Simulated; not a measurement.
## Geometry relaxation of RbLaS$_{2}$ (part 1 of 2)

- system: RbLaS$_{2}$ (R-3m, 4 atoms in the cell)
- method: DFT PBE, scalar-relativistic, plane waves, PAW, no spin polarisation

Figures and captions count atoms from 1; the log counts them from 0 in places.

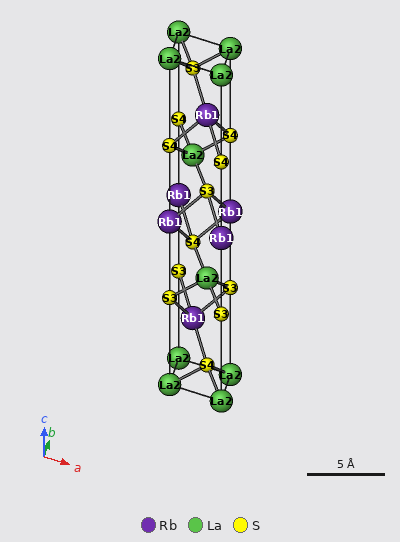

*The input geometry (ball-and-stick view of the cell 3 times as large as that of the calculation, set on its symmetry axes, seen at an oblique angle; atoms are numbered from 1 in the order of the input).*

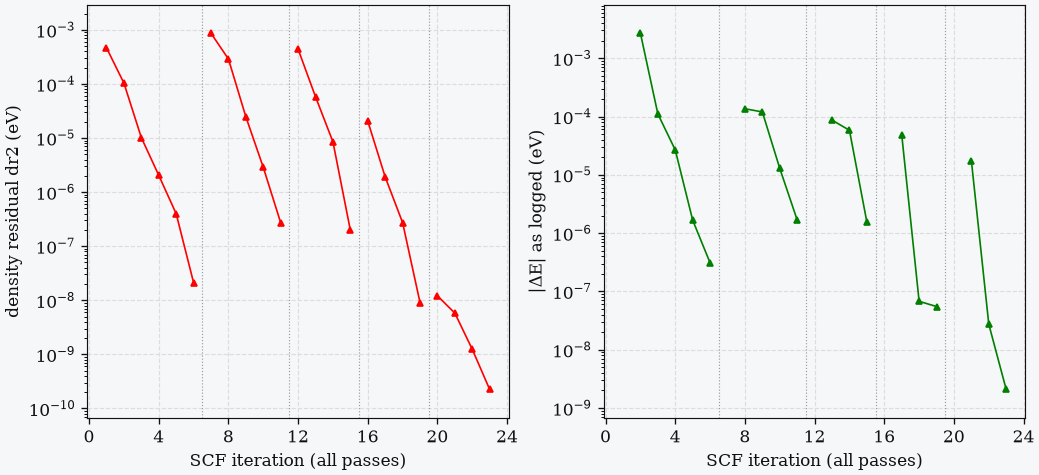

*Convergence of the self-consistent field: density residual dr2 and size of the energy change against the SCF iteration. The dotted lines part the SCF passes of the relaxation: geometry steps, rejected trials and re-solves on a re-selected basis.*

The 5 passes take 4 to 6 iterations each, 23 in all.

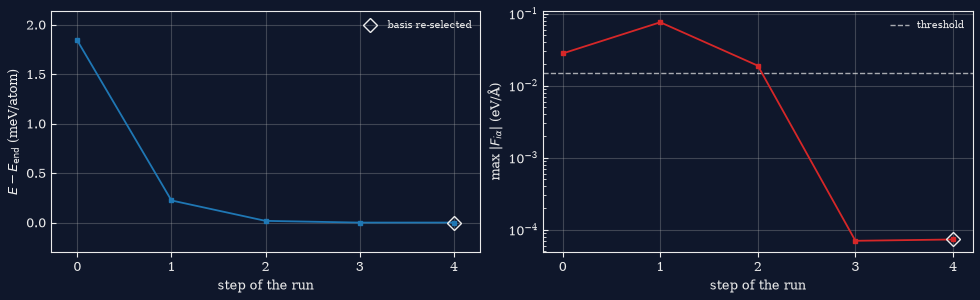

*Progress of the relaxation, step by step (the first geometry is step 0 here and step 1 in the log).*

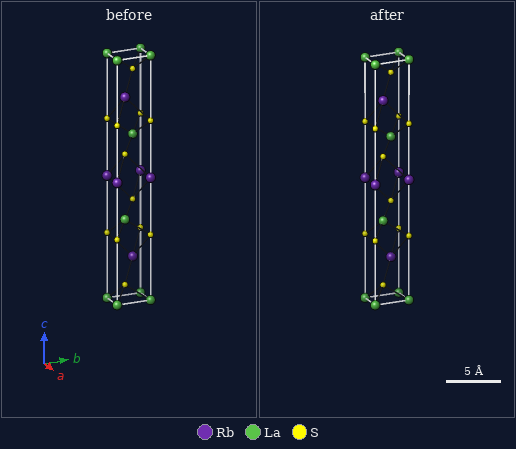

*Before (left) and after (right) the relaxation, at one scale (ball-and-stick view of the cell 3 times as large as that of the calculation, set on its symmetry axes, seen slightly off an axis).*

The energy falls by 1.8 meV per atom in 3 geometry steps. Largest force component: 0.028 eV/Å at the start, under 0.0001 eV/Å at the end. The pressure goes from 0.81 to 0.76 GPa. The largest moves relative to the cell, 0.005 Å, are those of S3 and S4. La and Rb stay in place. The drawn cell changes at constant volume: a = b 4.267 → 4.304 Å (+0.9 %), c 23.238 → 22.846 Å (−1.7 %). Among the contacts that change: Rb1–S3 3.387 → 3.379 Å. The space group stays R-3m (No. 166). A last SCF at the same geometry on a re-selected plane-wave basis shifts the energy by +0.0 meV per atom. (Atoms are counted from 1 in the order of the input.)

The input that produced these results follows, with the program's output.

Input file:
```yaml
crystal:
  lattice:
    - [2.1336981176, 1.2318911826, 7.7461383812]
    - [-2.1336981176, 1.2318911826, 7.7461383812]
    - [0.0, -2.4637823651, 7.7461383812]
  atoms:
    - { symbol: Rb, position: [0.5, 0.5, 0.5] }
    - { symbol: La, position: [0.0, 0.0, 0.0] }
    - { symbol: S, position: [0.2667, 0.2667, 0.2667] }
    - { symbol: S, position: [0.7333, 0.7333, 0.7333] }
basis:
  ecutwfc: 420
  ecutrho_ratio: 4
kpoints:
  mp_grid: { grid: [6, 6, 6] }
hamiltonian:
  xc: pbe
scf:
  occupations: { method: gaussian, width: 0.05 }
output:
  forces: true
  stress: true
  eigenvalues: true
relax:
  f_tol: 0.015
  max_steps: 40
  cell: { stress_tol: 0.15, fix: [volume] }
```

Launch command:
```bash
dft run input.yaml --threads 4 --pin off --max-ram 6144MiB --backend cpu --events-out ev --progress --plain --runs-dir out
```

Output:
```
basis.fft_grid_basis auto: the FFT boxes are laid along the combinations [[1, 0, -1], [0, 1, -1], [0, 0, 1]] of the cell's own vectors, 4.267, 4.267 and 8.129 Å long. The dense box has 30×30×60 points. Along the cell's own vectors, as sized, it would have 60×60×60, 4.00 times as many. Of the 12 symmetry operations that the crystal satisfies within crystal.symmetry.tolerance (time reversal apart; of a slab, those that keep its plane) the dense box along the cell's own vectors carries 12, and the one as laid loses 8 of those. basis.fft_grid_basis: typed keeps the cell's own vectors: state it where this run's energies or levels are differenced outside the engine with another run's, or held beside a run that keeps those vectors.
Engine: dft, x86_64-unknown-linux-gnu
Pseudopotentials: kind: paw
Pseudopotential: Rb, paw, valence charge 9, recommended cutoff 420 eV (normal), Rb.paw
Pseudopotential: La, paw, valence charge 11, recommended cutoff 420 eV (normal), La.paw
Pseudopotential: S, paw, valence charge 6, recommended cutoff 420 eV (normal), S.paw
Functional definition: PBE
  parameter kappa = 0.804
  parameter beta = 0.06672455060314922
  exchange = pbe_x(kappa = kappa, mu = beta*pi^2/3)
  correlation = pbe_c(beta = beta)
Crystal: 4 atoms, lattice volume = 122.164 Å³
Basis set: ecut = 420 eV, 2377 PW (Γ), FFT grids on a1−a3, a2−a3, a3, exchange–correlation on 60×60×120 points (8 copies of the dense FFT grid, shifted against one another)
Bands: 20, of which v1, the nominal top of the filled ones, is band 16 counted from 1 (15 counted from 0)
Symmetry: 12 space group operations
Space group: R-3m (ITA 166), of the structure as read, at distance tolerance 5.0e-5 Å
k-points: 32 of 216
Non-local potential: Rb, projectors of the file, l = 0: 3, l = 1: 2, l = 2: 2
Non-local potential: La, projectors of the file, l = 0: 3, l = 1: 2, l = 2: 2, l = 3: 3
Non-local potential: S, projectors of the file, l = 0: 2, l = 1: 2, l = 2: 2
PAW form: soft (Blöchl's): semilocal exchange-correlation on the pseudo side does not see the compensation charge
PAW one-centre angular grid: Rb, 110 points (default); XC on 64 Gauss nodes
PAW one-centre angular grid: La, 590 points (default); XC on 64 Gauss nodes
PAW one-centre angular grid: S, 110 points (default); XC on 64 Gauss nodes
Initial density: superposition of atomic densities (neutral atoms: chi_scale 0, normalization atom), corrected by the library's trained network
Initial wavefunctions: pseudopotential atomic-orbital guess
Functional: x = pbe(κ = 0.804, μ = 0.2195149727645171), c = pbe(β = 0.06672455060314922)
SCF iter   1: F=—  HF=-11329.186152 eV  |F-HF|=—  |Δ(HF+E_count)|=         —  Δρ=6.68e-4  dr2=4.67e-4  ethr=1.77e-3  ⟨swp⟩=6.3  Hψ=2986  notcnv=0
preconditioner: auto → Resta (q_TF=auto, 2.182 Å⁻¹)  ε∞=3.8  [insulator: Δε(μ)=2.593 eV  Ē_g=10.654 eV  σ=0.050 eV  W_gap=1.00  n_scr=28 (ndim 8)  ℏωp=17.8 eV  f_vac=0.032  D(μ)=0.00/eV (n_scr^D=0)  ε∞_Penn≈3.8]
SCF iter   2: F=—  HF=-11329.183477 eV  |F-HF|=—  |Δ(HF+E_count)|=   2.68e-3  Δρ=3.39e-4  dr2=1.04e-4  ethr=1.46e-6  ⟨swp⟩=3.7  Hψ=1859  notcnv=0
SCF iter   3: F=—  HF=-11329.183588 eV  |F-HF|=—  |Δ(HF+E_count)|=   1.11e-4  Δρ=9.60e-5  dr2=1.02e-5  ethr=3.24e-7  ⟨swp⟩=2.1  Hψ=1005  notcnv=0
SCF iter   4: F=—  HF=-11329.183561 eV  |F-HF|=—  |Δ(HF+E_count)|=   2.67e-5  Δρ=3.79e-5  dr2=2.05e-6  ethr=3.17e-8  ⟨swp⟩=2.7  Hψ=1090  notcnv=0
SCF iter   5: F=—  HF=-11329.183563 eV  |F-HF|=—  |Δ(HF+E_count)|=   1.67e-6  Δρ=1.81e-5  dr2=3.99e-7  ethr=6.42e-9  ⟨swp⟩=2.4  Hψ=934  notcnv=0
SCF iter   6: F=-11329.183563 eV  HF=-11329.183563 eV  |F-HF|=2.93e-8  |Δ(HF+E_count)|=   3.09e-7  Δρ=4.55e-6  dr2=2.12e-8  ethr=3.13e-10  ⟨swp⟩=7.1  Hψ=3224  notcnv=0
SCF 1 converged in 6 iterations: F = -11329.183563 eV  dr2 = 2.12e-8
  greatest PAW one-centre occupation: 0.973 electrons in one spin orbital (limit 2), on the Rb atom at site 0 (counted from 0), in its partial waves of l = 0
relax step   1: F+E_penalty+E_count = -11329.18356297 eV  Δ(F+E_penalty+E_count) = +0.000e0 eV  max|allowed force component| = 2.796e-2 eV/Å  Δτ_max = 0.0000 Å  P = +0.809 GPa  Ω = 122.164 Å³  fix = [volume]  reactions: volume +0.809 GPa  (6 SCF iters, dr2 threshold 1.00e-7 eV, accepted)
Basis set: ecut = 420 eV, 2407 PW (Γ), FFT grids on a1−a3, a2−a3, a3, exchange–correlation on 60×60×120 points (8 copies of the dense FFT grid, shifted against one another)
Initial density: handed on by an earlier stage of this run
Initial wavefunctions: those handed on with the density
iter 1 solved again at ethr=2.62e-6 eV; its pass at ethr=3.10e-3 eV (dr2=8.40e-4 eV) is discarded
SCF iter   1: F=—  HF=-11329.189763 eV  |F-HF|=—  |Δ(HF+E_count)|=         —  Δρ=8.88e-4  dr2=8.67e-4  ethr=2.62e-6  ⟨swp⟩=3.1  Hψ=5804  notcnv=0
preconditioner: auto → Resta (q_TF=auto, 2.182 Å⁻¹)  ε∞=3.8  [insulator: Δε(μ)=2.663 eV  Ē_g=10.652 eV  σ=0.050 eV  W_gap=1.00  n_scr=28 (ndim 8)  ℏωp=17.8 eV  f_vac=0.032  D(μ)=0.00/eV (n_scr^D=0)  ε∞_Penn≈3.8]
SCF iter   2: F=—  HF=-11329.189899 eV  |F-HF|=—  |Δ(HF+E_count)|=   1.36e-4  Δρ=5.01e-4  dr2=2.90e-4  ethr=2.62e-6  ⟨swp⟩=2.1  Hψ=790  notcnv=0
SCF iter   3: F=—  HF=-11329.190018 eV  |F-HF|=—  |Δ(HF+E_count)|=   1.20e-4  Δρ=1.09e-4  dr2=2.48e-5  ethr=9.07e-7  ⟨swp⟩=2.1  Hψ=855  notcnv=0
SCF iter   4: F=—  HF=-11329.190031 eV  |F-HF|=—  |Δ(HF+E_count)|=   1.29e-5  Δρ=3.36e-5  dr2=2.88e-6  ethr=7.76e-8  ⟨swp⟩=2.1  Hψ=1102  notcnv=0
SCF iter   5: F=-11329.190033 eV  HF=-11329.190033 eV  |F-HF|=2.88e-7  |Δ(HF+E_count)|=   1.68e-6  Δρ=1.12e-5  dr2=2.72e-7  ethr=1.25e-9  ⟨swp⟩=6.0  Hψ=3700  notcnv=0
SCF 2 converged in 5 iterations: F = -11329.190033 eV  dr2 = 2.72e-7
relax step   2: F+E_penalty+E_count = -11329.19003335 eV  Δ(F+E_penalty+E_count) = -6.470e-3 eV  max|allowed force component| = 7.574e-2 eV/Å  Δτ_max = 0.0164 Å  P = +0.887 GPa  Ω = 122.164 Å³  energy of the carried Pulay correction = -1.067e-18 eV  fix = [volume]  reactions: volume +0.887 GPa  (5 SCF iters, dr2 threshold 4.00e-7 eV, accepted)
iter 1 solved again at ethr=1.36e-6 eV; its pass at ethr=3.10e-3 eV (dr2=4.36e-4 eV) is discarded
SCF iter   1: F=—  HF=-11329.191006 eV  |F-HF|=—  |Δ(HF+E_count)|=         —  Δρ=3.40e-4  dr2=4.41e-4  ethr=1.36e-6  ⟨swp⟩=2.4  Hψ=4548  notcnv=0
preconditioner: auto → Resta (q_TF=auto, 2.182 Å⁻¹)  ε∞=3.8  [insulator: Δε(μ)=2.649 eV  Ē_g=10.648 eV  σ=0.050 eV  W_gap=1.00  n_scr=28 (ndim 8)  ℏωp=17.8 eV  f_vac=0.030  D(μ)=0.00/eV (n_scr^D=0)  ε∞_Penn≈3.8]
SCF iter   2: F=—  HF=-11329.190919 eV  |F-HF|=—  |Δ(HF+E_count)|=   8.69e-5  Δρ=1.69e-4  dr2=5.81e-5  ethr=1.36e-6  ⟨swp⟩=2.0  Hψ=825  notcnv=0
SCF iter   3: F=—  HF=-11329.190861 eV  |F-HF|=—  |Δ(HF+E_count)|=   5.81e-5  Δρ=6.00e-5  dr2=8.53e-6  ethr=1.81e-7  ⟨swp⟩=2.0  Hψ=804  notcnv=0
SCF iter   4: F=-11329.190860 eV  HF=-11329.190860 eV  |F-HF|=5.28e-8  |Δ(HF+E_count)|=   1.55e-6  Δρ=1.25e-5  dr2=1.98e-7  ethr=1.12e-9  ⟨swp⟩=6.6  Hψ=4013  notcnv=0
SCF 3 converged in 4 iterations: F = -11329.190860 eV  dr2 = 1.98e-7
relax step   3: F+E_penalty+E_count = -11329.19085977 eV  Δ(F+E_penalty+E_count) = -8.264e-4 eV  max|allowed force component| = 1.890e-2 eV/Å  Δτ_max = 0.0145 Å  P = +0.716 GPa  Ω = 122.164 Å³  energy of the carried Pulay correction = -1.067e-18 eV  fix = [volume]  reactions: volume +0.716 GPa  (4 SCF iters, dr2 threshold 3.59e-7 eV, accepted)
iter 1 solved again at ethr=7.04e-8 eV; its pass at ethr=3.10e-3 eV (dr2=2.25e-5 eV) is discarded
```

The PBE fixed-volume relaxation behind this (4 atoms in its input) took 5.3 s on 4 threads of Intel Xeon Platinum 8375C (Ice Lake), with a peak memory of 0.57 GiB. The host was shared with other jobs. The program was a development build.
